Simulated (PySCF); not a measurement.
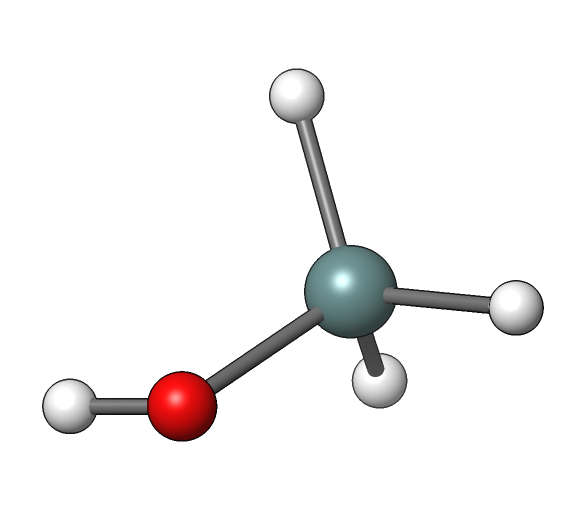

Rendered structure (ball-and-stick style). Colours: germanium teal, hydrogen white, oxygen red.

The geometry was computed by an optimisation with PBE0-D4/def2-TZVP. No frequency run is at hand to confirm it as a minimum.

> Give the formula.

GeH₄O, 6 atoms: 1 germanium, 4 hydrogen and 1 oxygen.

> Give the symmetry (Schoenflies symbol).

Cs.

The PBE0-D4/def2-TZVP relaxation behind this (6 atoms in its input) took 42 s of wall time on 4 threads of Intel Xeon at 2.5 GHz. The host was shared, so the time is rough.
